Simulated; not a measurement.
# The 2H-WSTe bilayer (2H stacking) under a gate, part 2 of 4

Aim: charge, voltage and capacitance of the 2H-WSTe bilayer (2H stacking) in a field-effect set-up.

Plane-wave DFT, PBE-D3(BJ), built-in PAW (the session's first sound run).

So far. Step 2 (Relaxation): The lattice constant a goes from 3.365 to 3.325 Å.

## Step 3: Gated layer, added electrons 0, start network

The slab is cut off from its images along the normal. A charged sheet stands for each gate, the layer takes the opposite charge, and a barrier ahead of the sheet keeps electrons from leaking to it. The uncharged case sets the zero; a dense mesh is needed because few carriers fill a small part of the zone.

The cell differs from the one that the last finished run ended in (c 52.177 → 50.482 Å).

File input.yaml:

```yaml
crystal:
  lattice:
    - [3.3250441343, 0.0, 0.0]
    - [-1.6625220671, 2.879572689, 0.0]
    - [0.0, 0.0, 50.4816557189]
  atoms:
    - { symbol: Te, position: [0.3333333333, 0.6666666667, 0.4021262716] }
    - { symbol: W, position: [0.0, 0.0, 0.4401568998] }
    - { symbol: S, position: [0.3333333333, 0.6666666667, 0.4696300471] }
    - { symbol: Te, position: [0.0, 0.0, 0.5303451407] }
    - { symbol: W, position: [0.3333333333, 0.6666666667, 0.568416366] }
    - { symbol: S, position: [0.0, 0.0, 0.5978737284] }
  periodic: [true, true, false]
  symmetry: { detect: true }
kpoints:
  mp_grid: { grid: [48, 48, 1] }
  band_path:
    path: [[0, 0, 0], [0.5, 0, 0], [0.33333333, 0.33333333, 0], [0, 0, 0]]
    npoints: 16
hamiltonian:
  xc: pbe
  dispersion: d3bj
scf:
  occupations: { method: fermi_dirac, width: 0.02585 }
  convergence: { dr2_threshold: 1.0e-10 }
output:
  forces: true
  eigenvalues: true
  dos: { projected: true, e_range: [-3, 3], de: 0.01 }
  write_potential: true
  write_density: true
  volumetric_format: npy
  elf: true
external_charges:
  - { charge: 0, barrier: 10, axis: 3, height: 33.682, sigma: 0.25 }
```

Launch:

```console
> dft run input.yaml --threads 4 --pin off --max-ram 16384MiB --backend cpu --events-out ev --progress --plain --runs-dir out
```

Numbers of over 12 decimals in the logs are rounded to 6 here.

The log of the run:

```text
[...]
Crystal: 6 atoms, lattice volume = 483.347 Å³
Basis set: ecut = 420 eV, 9553 PW (Γ), exchange–correlation on 48×48×720 points (8 copies of the dense FFT grid, shifted against one another)
Bands: 44, of which v1, the nominal top of the filled ones, is band 36 counted from 1 (35 counted from 0)
Symmetry: 6 space group operations
[...]
k-points: 217 of 2304 (time reversal used)
[...]
SCF iter   1: F=—  HF=-36538.432740 eV  |F-HF|=—  |Δ(HF+E_count)|=         —  Δρ=3.03e-3  dr2=7.47e-1  ethr=1.77e-3  ⟨swp⟩=19.9  Hψ=73916  notcnv=0  defer=27
[...]
SCF iter  19: F=-36538.357120 eV  HF=-36538.357120 eV  |F-HF|=5.53e-10  |Δ(HF+E_count)|=   1.11e-9  Δρ=7.41e-8  dr2=4.11e-11  ethr=1.00e-12  ⟨swp⟩=27.6  Hψ=98908  notcnv=0
SCF 1 converged in 19 iterations: F = -36538.357120 eV  dr2 = 4.11e-11
[...]
NSCF: frozen V_eff on 49 k-points
[...]
SCF converged after 19 iterations
Free energy (F): -36538.357120 eV
[...]
Internal energy: -36538.356411 eV  (E = F + TS)
E sigma→0 (E₀):  -36538.356766 eV
Entropy (-TS):   -0.000709 eV (-0.118 meV/atom)
Fermi energy:    -4.354862 eV
[...]
--- Forces (eV/Å), atoms and charges each counted from 1 ---
  atom   1  Te     0.00000000    -0.00000000     0.00971025
  atom   2  W     -0.00000000     0.00000000    -0.01748055
  atom   3  S      0.00000000    -0.00000000     0.00695330
  atom   4  Te    -0.00000000     0.00000000     0.00733359
  atom   5  W      0.00000000    -0.00000000    -0.02514301
  atom   6  S     -0.00000000    -0.00000000     0.01425415
  external charge   1     0.00000000     0.00000000     0.00437328
  max |Σ_I F_I| component, the external charges' with the atoms': 1.01e-6 eV/Å
--- Band table (eV; the first three rows and the last of 217) ---
  k-point 0: bands = [... 32 lower, -5.2791, -5.2791, -5.1694, -4.3998, -2.8889, -2.8889, -1.9920, -1.7838, ... 4 higher]
  k-point 1: bands = [... 32 lower, -5.3090, -5.2863, -5.1589, -4.4038, -2.8933, -2.8829, -1.9996, -1.8124, ... 4 higher]
  k-point 2: bands = [... 32 lower, -5.3773, -5.3069, -5.1498, -4.4157, -2.9045, -2.8662, -2.0611, -1.8519, ... 4 higher]
  k-point 216: bands = [... 32 lower, -7.6545, -6.6510, -5.8703, -4.7412, -4.1775, -3.2356, -3.0201, -2.2573, ... 4 higher]
```

The job ended after 4.5 min (4 threads of Arm Neoverse V1, shared host; peak memory 3 GiB).

In the SCF lines HF is the Harris–Foulkes energy and dr2 the Hartree energy of the density residual, in eV; the loop may stop once dr2 is under the threshold and the program's other checks hold. Hψ counts applications of the Hamiltonian.

Numbers from this step:

- energy at zero smearing: -36538.3568 eV
- gap along the path: 0.1102 eV
- smallest direct gap along the path: 0.5636 eV
- gap, the smaller of path and mesh: 0.1102 eV
- potential beyond the upper barrier and gate, less the barrier, from the Fermi level: 5.628 eV

Running mean over a fixed 2.7 Å (it still follows the layers) of the planar mean; beyond a gate it holds the 10 eV model barrier. The electron's electrostatic potential energy less the Fermi level by z:

```tsv
z (Å)	electron's electrostatic potential energy less the Fermi level (eV)
5.0	3.08
7.5	3.08
10.0	3.08
12.5	3.08
15.0	3.08
17.5	2.92
20.0	-3.25
22.5	-11.0
25.0	-1.28
27.5	-6.68
30.0	-6.37
32.5	6.11
35.0	15.2
37.5	15.6
40.0	15.6
42.5	15.6
45.0	15.6
```

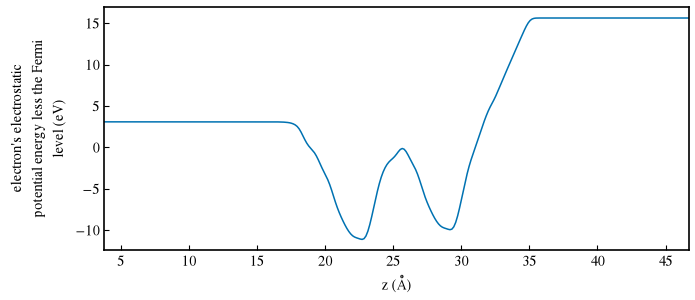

Electron's electrostatic potential energy less the Fermi level against z.

The density of states has structure finer than the step of the table below, so its rows give means over 0.2 eV, whole bins alone (the curve runs from -3 to 2.05 eV). Peaks (eV: height): -2.26: 8.24, -1.95: 8.71, -1.75: 16.9, -0.65: 10.3, 0.98: 8.86, 1.23: 9.14, 1.45: 8.23.

Density of states against energy, zero at the Fermi level of the run, which the smearing sets inside the gap; means over each step:

```tsv
energy (eV)	density of states (states/eV a cell)
-2.8	3.66
-2.6	3.48
-2.4	2.90
-2.2	6.41
-2.0	4.55
-1.8	6.36
-1.6	4.20
-1.4	2.00
-1.2	2.77
-1.0	1.33
-0.8	1.95
-0.6	5.74
-0.4	1.71
-0.2	0.690
0.0	0.490
0.2	2.41
0.4	3.44
0.6	1.76
0.8	1.17
1.0	4.05
1.2	6.02
1.4	5.84
1.6	3.09
1.8	1.91
```

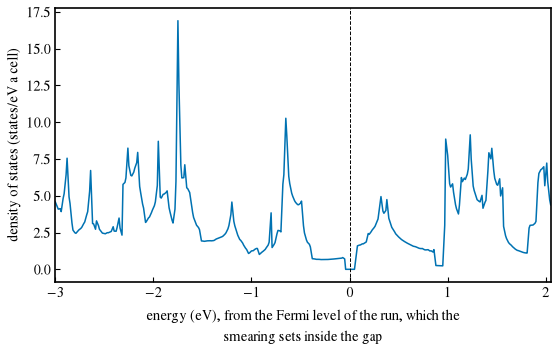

Density of states, plotted against energy.

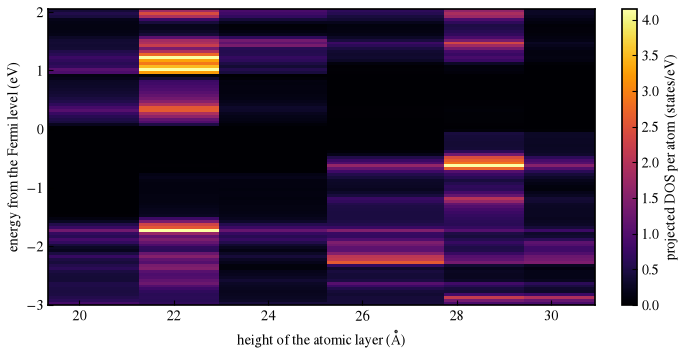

Projected DOS per atom over height of the atomic layer and energy from the Fermi level. Layers: Te W S Te W S from below.

The electronic bands at the labelled points (eV, zero at the Fermi level of the run, which the smearing sets inside the gap):

```tsv
point	band 33	band 34	band 35	band 36	band 37	band 38	band 39	band 40
Γ	-0.92	-0.92	-0.81	-0.04	1.47	1.47	2.36	2.57
M	-2.18	-1.91	-1.03	-0.74	0.87	1.05	1.97	2.19
K	-3.30	-2.30	-1.52	-0.39	0.18	1.12	1.33	2.10
Γ	-0.92	-0.92	-0.81	-0.04	1.47	1.47	2.36	2.57
```

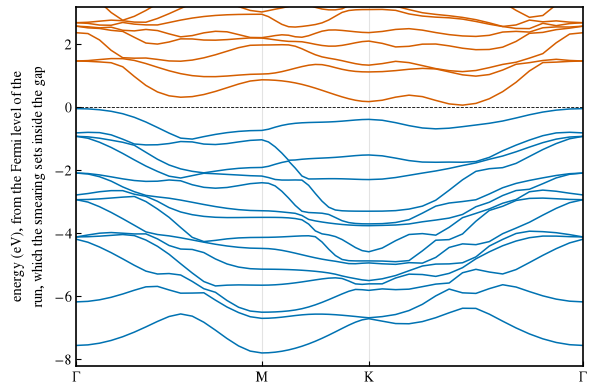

Electronic bands along the path; lines of filled and empty bands in two colours.

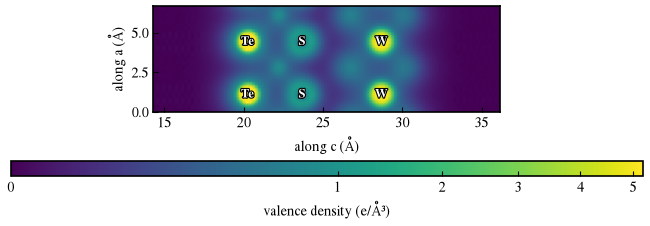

Valence density in the ca plane at fractional y = 0.667, with atoms of Te and S and W within 0.2 Å of it. It is the smooth field of the valence electrons, not physical close to the nuclei. The colour scale is stretched toward low values. The far vacuum is left out of the map.

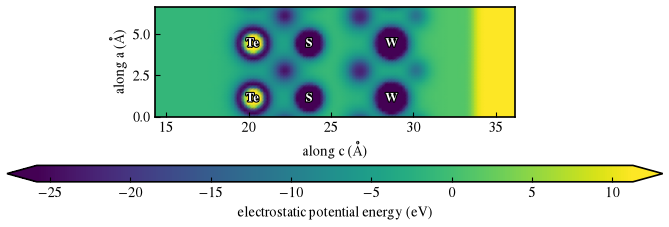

Electrostatic potential energy in the ca plane at fractional y = 0.667, with atoms of Te and S and W within 0.2 Å of it. With pseudopotentials it is smooth inside the atoms' cores, unlike the true potential. The far vacuum is left out of the map.

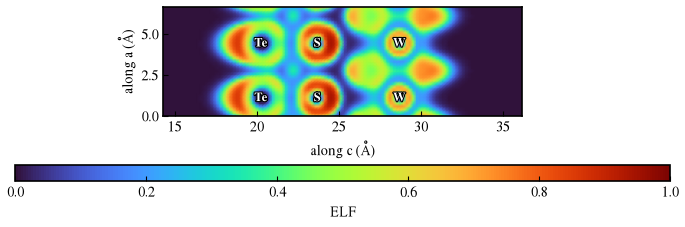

ELF in the ca plane at fractional y = 0.667, with atoms of Te and S and W within 0.2 Å of it. It is the smooth field of the valence electrons, not physical close to the nuclei. The far vacuum is left out of the map.

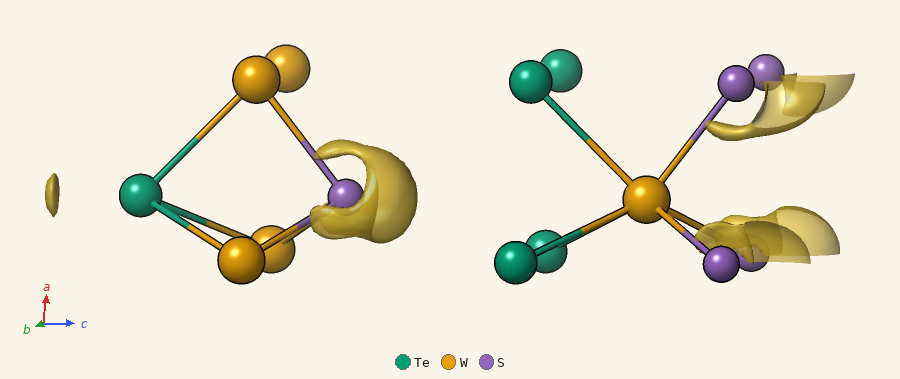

Surface of ELF = 0.85. Bonds to atoms that aren't drawn are left out.

The gap, the smaller of path and mesh, is 0.110 eV.

## Step 4: Gated layer, added electrons 1×10¹³ per cm²

input.yaml: that of step 3 with these lines changed.

```diff
@@ -14,2 +14,3 @@
   symmetry: { detect: true }
+total_charge: -0.009575
 kpoints:
@@ -28,3 +29,2 @@
   eigenvalues: true
-  dos: { projected: true, e_range: [-3, 3], de: 0.01 }
   write_potential: true
@@ -32,4 +32,4 @@
   volumetric_format: npy
-  elf: true
 external_charges:
   - { charge: 0, barrier: 10, axis: 3, height: 33.682, sigma: 0.25 }
+  - { charge: 0.009575, axis: 3, height: 35.182, sigma: 0.5 }
```

The log of the run:

```text
[...]
Crystal: 6 atoms, lattice volume = 483.347 Å³
Basis set: ecut = 420 eV, 9553 PW (Γ), exchange–correlation on 48×48×720 points (8 copies of the dense FFT grid, shifted against one another)
Bands: 44, of which v1, the nominal top of the filled ones, is band 36 counted from 1 (35 counted from 0)
Symmetry: 6 space group operations
[...]
k-points: 217 of 2304 (time reversal used)
[...]
SCF iter   1: F=—  HF=-36539.362615 eV  |F-HF|=—  |Δ(HF+E_count)|=         —  Δρ=1.86e-2  dr2=7.14e0  ethr=3.10e-3  ⟨swp⟩=21.2  Hψ=75416  notcnv=0
[...]
SCF iter  25: F=-36538.407367 eV  HF=-36538.407367 eV  |F-HF|=1.09e-10  |Δ(HF+E_count)|=  3.35e-10  Δρ=2.05e-8  dr2=1.13e-11  ethr=1.00e-12  ⟨swp⟩=11.5  Hψ=66783  notcnv=0
SCF 1 converged in 25 iterations: F = -36538.407367 eV  dr2 = 1.13e-11
[...]
SCF converged after 25 iterations
an eigenvalue changed by more than its tolerance at an iteration that met the thresholds in force, so the SCF went on 2 times, its first undamped step at iteration 23: the last check found none over its tolerance
Free energy (F): -36538.407367 eV
[...]
Internal energy: -36538.406482 eV  (E = F + TS)
E sigma→0 (E₀):  -36538.406924 eV
Entropy (-TS):   -0.000884 eV (-0.147 meV/atom)
Fermi energy:    -3.928784 eV
[...]
--- Forces (eV/Å), atoms and charges each counted from 1 ---
  atom   1  Te     0.00000000     0.00000000    -0.00100066
  atom   2  W     -0.00000000     0.00000000    -0.00187857
  atom   3  S      0.00000000     0.00000000     0.00130958
  atom   4  Te    -0.00000000     0.00000000     0.00400993
  atom   5  W      0.00000000    -0.00000000    -0.02904789
  atom   6  S     -0.00000000    -0.00000000     0.02254571
  external charge   1     0.00000000     0.00000000     0.00492899
  external charge   2     0.00000000     0.00000000    -0.00086607
  max |Σ_I F_I| component, the external charges' with the atoms': 1.02e-6 eV/Å
--- Band table (eV; the first three rows and the last of 217) ---
  k-point 0: bands = [... 32 lower, -4.9583, -4.9583, -4.7965, -4.0940, -2.4937, -2.4937, -1.5882, -1.3826, ... 4 higher]
  k-point 1: bands = [... 32 lower, -4.9837, -4.9654, -4.7899, -4.0982, -2.4981, -2.4876, -1.5960, -1.4109, ... 4 higher]
  k-point 2: bands = [... 32 lower, -5.0473, -4.9860, -4.7840, -4.1107, -2.5095, -2.4709, -1.6587, -1.4492, ... 4 higher]
  k-point 216: bands = [... 32 lower, -7.2943, -6.3333, -5.4706, -4.4180, -3.7782, -2.8443, -2.6990, -1.8611, ... 4 higher]
```

Wall time 7.2 min (4 threads); peak memory 3 GiB.

Numbers from this step:

- energy at zero smearing: -36538.4069 eV
- potential beyond the upper barrier and gate, less the barrier, from the Fermi level: 4.796 eV

The electronic bands at the labelled points (eV, zero at the Fermi level):

```tsv
point	band 33	band 34	band 35	band 36	band 37	band 38	band 39	band 40
Γ	-1.03	-1.03	-0.87	-0.17	1.44	1.44	2.34	2.55
M	-2.24	-1.94	-1.15	-0.84	0.84	1.03	1.93	2.10
K	-3.37	-2.40	-1.54	-0.49	0.15	1.08	1.23	2.07
Γ	-1.03	-1.03	-0.87	-0.17	1.44	1.44	2.34	2.55
```

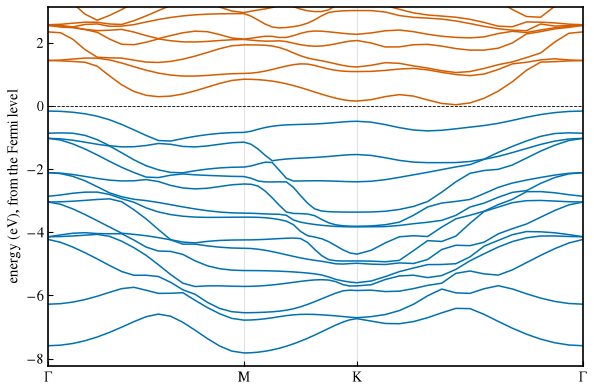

Electronic bands along the path; lines of filled and empty bands in two colours.

Against the uncharged case this takes +0.83 V.

## Step 5: Gated layer, added electrons 3×10¹³ per cm²

input.yaml: that of step 4 with these lines changed.

```diff
@@ -14,3 +14,3 @@
   symmetry: { detect: true }
-total_charge: -0.009575
+total_charge: -0.028724
 kpoints:
@@ -34,2 +34,2 @@
   - { charge: 0, barrier: 10, axis: 3, height: 33.682, sigma: 0.25 }
-  - { charge: 0.009575, axis: 3, height: 35.182, sigma: 0.5 }
+  - { charge: 0.028724, axis: 3, height: 35.182, sigma: 0.5 }
```

The log of the run:

```text
[...]
Crystal: 6 atoms, lattice volume = 483.347 Å³
Basis set: ecut = 420 eV, 9553 PW (Γ), exchange–correlation on 48×48×720 points (8 copies of the dense FFT grid, shifted against one another)
Bands: 44, of which v1, the nominal top of the filled ones, is band 36 counted from 1 (35 counted from 0)
Symmetry: 6 space group operations
[...]
k-points: 217 of 2304 (time reversal used)
[...]
--- Band table (eV; the first three rows and the last of 217) ---
  k-point 0: bands = [... 32 lower, -4.3599, -4.3599, -4.0415, -3.5159, -1.6682, -1.6682, -0.7837, -0.7837, ... 4 higher]
  k-point 1: bands = [... 32 lower, -4.3794, -4.3670, -4.0390, -3.5211, -1.6729, -1.6622, -0.7946, -0.7774, ... 4 higher]
  k-point 2: bands = [... 32 lower, -4.4331, -4.3873, -4.0375, -3.5364, -1.6851, -1.6457, -0.8268, -0.8082, ... 4 higher]
  k-point 216: bands = [... 32 lower, -6.5377, -5.7340, -4.6316, -3.8118, -2.9404, -2.1011, -2.0342, -1.0450, ... 4 higher]
[key lines of the parts left out:]
SCF converged after 21 iterations
Free energy (F): -36538.484633 eV
Fermi energy:    -3.067445 eV
```

Wall time 5.5 min (4 threads); peak memory 3 GiB.

The electronic bands at the labelled points (eV, zero at the Fermi level):

```tsv
point	band 33	band 34	band 35	band 36	band 37	band 38	band 39	band 40
Γ	-1.29	-1.29	-0.97	-0.45	1.40	1.40	2.28	2.28
M	-2.31	-1.96	-1.44	-1.10	0.82	1.00	1.77	1.84
K	-3.47	-2.67	-1.56	-0.74	0.13	0.97	1.03	2.02
Γ	-1.29	-1.29	-0.97	-0.45	1.40	1.40	2.28	2.28
```

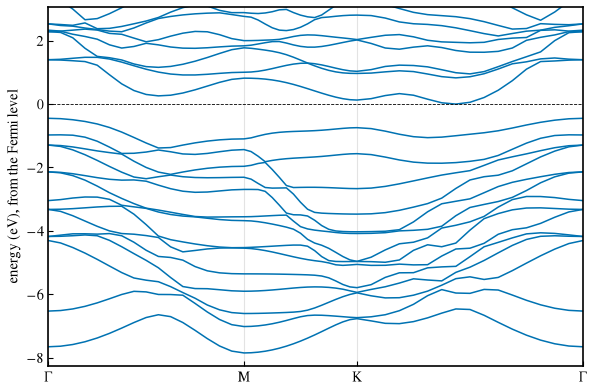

Electronic bands along the path.

Against the uncharged case this takes +2.55 V.

## Step 6: Gated layer, added electrons 6×10¹³ per cm²

input.yaml: that of step 5 with these lines changed.

```diff
@@ -14,3 +14,3 @@
   symmetry: { detect: true }
-total_charge: -0.028724
+total_charge: -0.057448
 kpoints:
@@ -34,2 +34,2 @@
   - { charge: 0, barrier: 10, axis: 3, height: 33.682, sigma: 0.25 }
-  - { charge: 0.028724, axis: 3, height: 35.182, sigma: 0.5 }
+  - { charge: 0.057448, axis: 3, height: 35.182, sigma: 0.5 }
```

The log of the run:

```text
[...]
Crystal: 6 atoms, lattice volume = 483.347 Å³
Basis set: ecut = 420 eV, 9553 PW (Γ), exchange–correlation on 48×48×720 points (8 copies of the dense FFT grid, shifted against one another)
Bands: 44, of which v1, the nominal top of the filled ones, is band 36 counted from 1 (35 counted from 0)
Symmetry: 6 space group operations
[...]
k-points: 217 of 2304 (time reversal used)
[...]
--- Band table (eV; the first three rows and the last of 217) ---
  k-point 0: bands = [... 32 lower, -3.4644, -3.4644, -2.9800, -2.5926, -0.4527, -0.4527, 0.0812, 0.0812, ... 4 higher]
  k-point 1: bands = [... 32 lower, -3.4808, -3.4713, -2.9768, -2.6003, -0.4577, -0.4468, 0.0693, 0.0875, ... 4 higher]
  k-point 2: bands = [... 32 lower, -3.5274, -3.4913, -2.9707, -2.6233, -0.4710, -0.4304, 0.0363, 0.1049, ... 4 higher]
  k-point 216: bands = [... 32 lower, -5.3654, -4.8329, -3.3984, -2.9054, -1.7078, -1.2072, -0.8570, -0.1078, ... 4 higher]
[key lines of the parts left out:]
SCF converged after 16 iterations
Free energy (F): -36538.543468 eV
Fermi energy:    -1.831479 eV
```

Wall time 4.6 min (4 threads); peak memory 3 GiB; 18 min of CPU time.

The electronic bands at the labelled points (eV, zero at the Fermi level):

```tsv
point	band 33	band 34	band 35	band 36	band 37	band 38	band 39	band 40
Γ	-1.63	-1.63	-1.15	-0.76	1.38	1.38	1.91	1.91
M	-2.34	-1.97	-1.81	-1.43	0.81	1.00	1.49	1.50
K	-3.53	-3.00	-1.57	-1.07	0.12	0.62	0.97	1.72
Γ	-1.63	-1.63	-1.15	-0.76	1.38	1.38	1.91	1.91
```

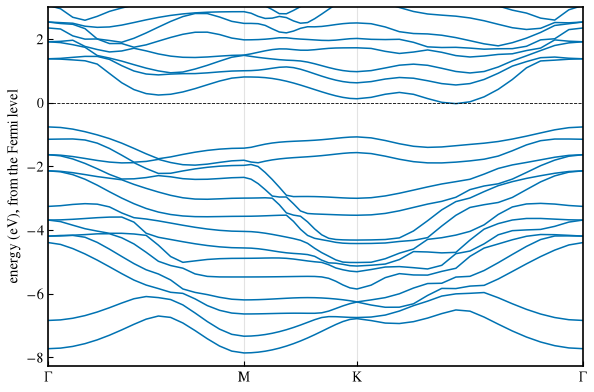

Electronic bands along the path.

Against the uncharged case this takes +5.05 V.

## Step 7: Gated layer, added electrons 10×10¹³ per cm²

input.yaml: that of step 6 with these lines changed.

```diff
@@ -14,3 +14,3 @@
   symmetry: { detect: true }
-total_charge: -0.057448
+total_charge: -0.095747
 kpoints:
@@ -34,2 +34,2 @@
   - { charge: 0, barrier: 10, axis: 3, height: 33.682, sigma: 0.25 }
-  - { charge: 0.057448, axis: 3, height: 35.182, sigma: 0.5 }
+  - { charge: 0.095747, axis: 3, height: 35.182, sigma: 0.5 }
```

The log of the run:

```text
[...]
Crystal: 6 atoms, lattice volume = 483.347 Å³
Basis set: ecut = 420 eV, 9553 PW (Γ), exchange–correlation on 48×48×720 points (8 copies of the dense FFT grid, shifted against one another)
Bands: 44, of which v1, the nominal top of the filled ones, is band 36 counted from 1 (35 counted from 0)
Symmetry: 6 space group operations
[...]
k-points: 217 of 2304 (time reversal used)
[...]
--- Band table (eV; the first three rows and the last of 217) ---
  k-point 0: bands = [... 32 lower, -2.2231, -2.2231, -1.7305, -1.2213, 1.0687, 1.0687, 1.2837, 1.2837, ... 4 higher]
  k-point 1: bands = [... 32 lower, -2.2379, -2.2298, -1.7267, -1.2294, 1.0633, 1.0745, 1.2686, 1.2900, ... 4 higher]
  k-point 2: bands = [... 32 lower, -2.2801, -2.2494, -1.7180, -1.2542, 1.0493, 1.0905, 1.2273, 1.3074, ... 4 higher]
  k-point 216: bands = [... 32 lower, -3.8602, -3.5878, -1.8678, -1.6496, -0.1724, 0.0316, 0.5942, 1.1946, ... 4 higher]
[key lines of the parts left out:]
SCF converged after 16 iterations
Free energy (F): -36538.521447 eV
Fermi energy:    -0.315317 eV
```

The job ended after 4.6 min (4 threads; peak memory 3 GiB).

Against the uncharged case this takes +8.12 V.

(Part 2 of 4 ends here.)

[Logs are printed without paths, hosts, clocks, repeated set-up lines and the standing remarks that a program may print on its own settings, such as how far it seeks lower states.]

[Hosts, paths, dates, database ids (printed as entryN), source tags and the programs' standing remarks are cut or masked in the printed files.]

[Maps of the electrostatic potential energy from the program leave out the sawtooth potential of an applied field or a dipole correction, so their vacuum need not be flat; planar profiles and work functions include it.]
